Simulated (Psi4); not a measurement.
# C4H6 (2-butyne) at PBE/cc-pVDZ

What is the energy change on altering one bond length of C4H6 (2-butyne) at PBE/cc-pVDZ? 

The results are computed with Psi4 1.11.

2 further runs of the same task are left out: 2 set aside as unsound or not needed.

## 1. The structure to begin with

C4H6 has 10 atoms, charge 0, and is taken as a singlet. SMILES: `CC#CC`. Geometry: relaxed at PBE0-D4/def2-TZVP.

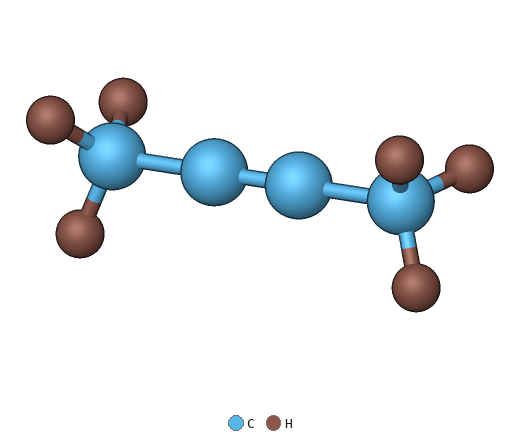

The structure, seen from a chosen angle (carbon blue, hydrogen brown).

## 2. A single-point energy at PBE/cc-pVDZ

The input, c4h6.xyz:

```xyz
10
C4H6
C     -0.988400     1.211300    -1.318100
C     -0.283900     0.351000    -0.385600
C      0.299800    -0.361500     0.386500
C      1.005100    -1.221500     1.318700
H     -1.555600     0.623200    -2.044200
H     -1.691300     1.865400    -0.795800
H     -0.291300     1.844700    -1.872600
H      2.083000    -1.195200     1.139600
H      0.830200    -0.909200     2.351500
H      0.675500    -2.259300     1.223000
```

The input, run.py:

```python
import numpy as np
from ase.calculators.psi4 import Psi4
from ase.io import read

mol = read('c4h6.xyz')
calc = Psi4(atoms=mol, method='pbe', basis='cc-pVDZ', memory='1600MB', num_threads=1, charge=0, multiplicity=1, label='c4h6', reference='rks')
calc.psi4.set_options({'puream': True, 'e_convergence': 1e-09, 'd_convergence': 1e-08, 'scf_type': 'pk', 'dft_radial_points': 99, 'dft_spherical_points': 590})
mol.calc = calc

print(f'energy: {mol.get_potential_energy():.6f} eV')
```

Launch:

```console
$ python run.py
```

c4h6.dat:

```text
[...]
  Running in c1 symmetry.
[...]
  Nuclear repulsion =  100.368215738223157
[...]
  Multiplicity = 1
[...]
  Nalpha       = 15
  Nbeta        = 15
[...]
    Number of basis functions: 86
[...]
   @RKS iter   1:  -155.28320452510451   -1.25352e-01   1.03804e-02 ADIIS/DIIS
[...]
   @RKS iter  10:  -155.75933180825007   -3.97904e-12   3.05576e-09 DIIS
[...]
    Orbital Energies [Eh]
    ---------------------
    Doubly Occupied:
       1A     -9.907751     2A     -9.907726     3A     -9.876159
       4A     -9.874124     5A     -0.705924     6A     -0.672653
       7A     -0.596052     8A     -0.425776     9A     -0.382087
      10A     -0.379690    11A     -0.379673    12A     -0.367989
      13A     -0.367971    14A     -0.209659    15A     -0.209657
[...]
  @RKS Final Energy:  -155.75933180825007
   => Energetics <=
    Nuclear Repulsion Energy =            100.3682157382231566
    One-Electron Energy =                -406.7834593790094004
    Two-Electron Energy =                 174.3401365658653219
    DFT Exchange-Correlation Energy =     -23.6842247333291631
    Empirical Dispersion Energy =           0.0000000000000000
    VV10 Nonlocal Energy =                  0.0000000000000000
    Total Energy =                       -155.7593318082500673
[...]
 Multipole Moments:
 ------------------------------------------------------------------------------------
     Multipole            Electronic (a.u.)      Nuclear  (a.u.)        Total (a.u.)
 ------------------------------------------------------------------------------------
 L = 1.  Multiply by 2.5417464519 to convert [e a0] to [Debye]
 Dipole X            :         -0.0010300            0.0013321            0.0003021
 Dipole Y            :         -0.0004158            0.0005412            0.0001254
 Dipole Z            :          0.0005025           -0.0006244           -0.0001219
 Magnitude           :                                                    0.0003491
[...]
```

On the terminal:

```text
energy: -4238.427305 eV
```

It took 28 s on 1 thread of Intel Xeon Platinum 8259CL at 2.50GHz (Skylake/Cascade Lake), shared host; peak memory 0.94 GiB.

## 3. The distorted shape: energy and gradient at PBE/cc-pVDZ

The input, job.inp:

```
memory 1600 mb

molecule {
  C     -1.833776     2.243631    -2.437069
  C     -0.283900     0.351000    -0.385600
  C      0.299800    -0.361500     0.386500
  C      1.005100    -1.221500     1.318700
  H     -2.400976     1.655531    -3.163169
  H     -2.536676     2.897731    -1.914769
  H     -1.136676     2.877031    -2.991569
  H      2.083000    -1.195200     1.139600
  H      0.830200    -0.909200     2.351500
  H      0.675500    -2.259300     1.223000
  units angstrom
  symmetry c1
  no_reorient
  no_com
}

set basis cc-pVDZ
set puream true
set e_convergence 1e-09
set d_convergence 1e-08
set scf_type pk
set dft_radial_points 99
set dft_spherical_points 590

energy_value, wavefunction = gradient('pbe', return_wfn=True)
oeprop(wavefunction, 'QUADRUPOLE', 'WIBERG_LOWDIN_INDICES', 'MAYER_INDICES', title='PBE')
```

Launch:

```console
$ psi4 job.inp job.out -n 1
```

job.out (excerpt; [...] marks lines left out):

```text
[...]
  Running in c1 symmetry.
[...]
  Nuclear repulsion =   84.645854054160026
[...]
  Multiplicity = 1
[...]
  Nalpha       = 15
  Nbeta        = 15
[...]
    Number of basis functions: 86
[...]
   @RKS iter   1:  -154.93563881402451   -2.71765e-01   1.01759e-02 ADIIS/DIIS
[...]
   @RKS iter  22:  -155.53411644557175   -8.52651e-13   1.49232e-09 DIIS
[...]
    Orbital Energies [Eh]
    ---------------------
    Doubly Occupied:
       1A     -9.981773     2A     -9.903635     3A     -9.888771
       4A     -9.871111     5A     -0.688355     6A     -0.654508
       7A     -0.606439     8A     -0.405082     9A     -0.390448
      10A     -0.390429    11A     -0.368885    12A     -0.368864
      13A     -0.254915    14A     -0.207360    15A     -0.207359
[...]
  @RKS Final Energy:  -155.53411644557175
   => Energetics <=
    Nuclear Repulsion Energy =             84.6458540541600257
    One-Electron Energy =                -375.1850400706874780
    Two-Electron Energy =                 158.4655043528183569
    DFT Exchange-Correlation Energy =     -23.4604347818626984
    Empirical Dispersion Energy =           0.0000000000000000
    VV10 Nonlocal Energy =                  0.0000000000000000
    Total Energy =                       -155.5341164455717546
[...]
  -Total Gradient:
     Atom            X                  Y                   Z
    ------   -----------------  -----------------  -----------------
       1        0.010678051597    -0.012948158453     0.014082854761
       2        0.044862861231    -0.054767470924     0.059350863176
       3       -0.024153189109     0.029471342194    -0.031935941610
       4        0.001708073145    -0.002006492329     0.002170517552
       5       -0.002629377888     0.024531468723    -0.003887125311
       6       -0.000353353484     0.003830325989    -0.024690478304
       7       -0.023719689634     0.004159531141    -0.006718757243
       8       -0.010816183192     0.000052645910     0.001428580158
       9        0.001461748042    -0.002747300521    -0.010407940466
      10        0.002961339090     0.010424248875     0.000607827286
[...]
 Multipole Moments:
[...]
```

Wall time 55 s (1 thread of Intel Xeon Platinum 8259CL at 2.50GHz (Skylake/Cascade Lake), shared host); peak memory 0.86 GiB.

## 4. What came out

Level: PBE/cc-pVDZ.

| quantity | value |
| --- | --- |
| first shape: total energy | -155.75933 Eh |
| first shape: dipole moment | 0.00 D |
| first shape: HOMO energy | -5.71 eV |
| first shape: LUMO energy | 0.91 eV |
| first shape: HOMO–LUMO gap | 6.62 eV |
| distorted shape: total energy | -155.53412 Eh |
| distorted shape: dipole moment | 2.34 D |
| distorted shape: HOMO energy | -5.64 eV |
| distorted shape: LUMO energy | -5.55 eV |
| distorted shape: HOMO–LUMO gap | 0.09 eV |
| distorted shape: largest force on an atom | 4.751 eV/Å |
| energy change with the C1–C2 bond stretched from 1.451 to 3.193 Å | 6.128 eV |

What this shows: One bond (distorted shape) is far stretched, which a spin-restricted single reference describes badly; a broken-symmetry solution may lie lower. With the C1–C2 bond stretched from 1.451 to 3.193 Å the energy rises by 6.13 eV (141 kcal/mol). The first shape isn't relaxed at this level, so the change isn't measured from a minimum. A restricted reference can't describe the breaking bond well at this length.
